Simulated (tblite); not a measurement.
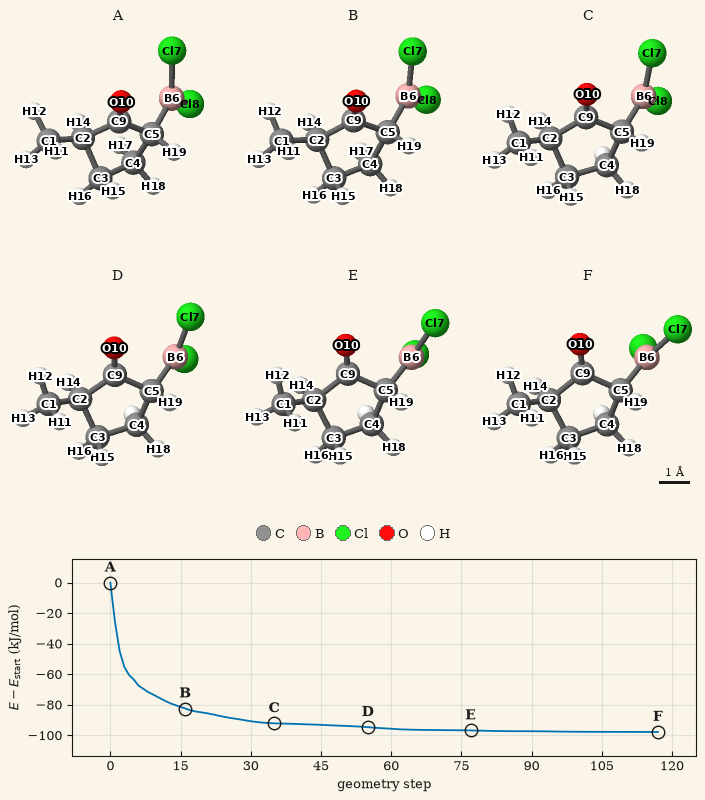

Frames of a relaxation of C$_{6}$H$_{9}$BCl$_{2}$O, marked on the history of the run. A ball-and-stick model, seen at a tilt.

Level of theory: GFN2-xTB geometry optimisation, gas phase (tblite 0.8.0). 

Question: What happens along the run?

Answer: The energy falls by 97.8 kJ/mol in 117 geometry steps. The largest move after the best rigid fit is that of Cl7, 1.38 Å. By element the largest moves are Cl 1.38 Å, O 0.98 Å, H 0.56 Å, C 0.48 Å, B 0.19 Å. Near-neighbour distances that change, for instance: B6–Cl7 1.849 → 1.712 Å, B6–Cl8 1.828 → 1.719 Å, C1–C2 1.474 → 1.524 Å, C5–C9 1.495 → 1.540 Å. Bond angles that change, for instance: C9–C5–H19 111.6° → 103.3°, C3–C2–C9 96.9° → 104.5°, H17–C4–H18 115.4° → 108.2°. Groups turn about C5–B6 by about 55°, C2–C3 by about 25°, C2–C9 by about 25°. The run took 1.9 s on 1 thread of Arm Neoverse N1 (shared host). From step 0 to 16: H17 moves most (0.31 Å), energy −82.4 kJ/mol. From step 16 to 35: O and H atoms move most (0.33 Å), energy −9.69 kJ/mol. From step 35 to 55: Cl and O atoms move most (0.33 Å), energy −2.51 kJ/mol. From step 55 to 77: Cl7 moves most (0.42 Å), energy −2.15 kJ/mol. From step 77 to 117: Cl7 moves most (0.33 Å), energy −0.99 kJ/mol.
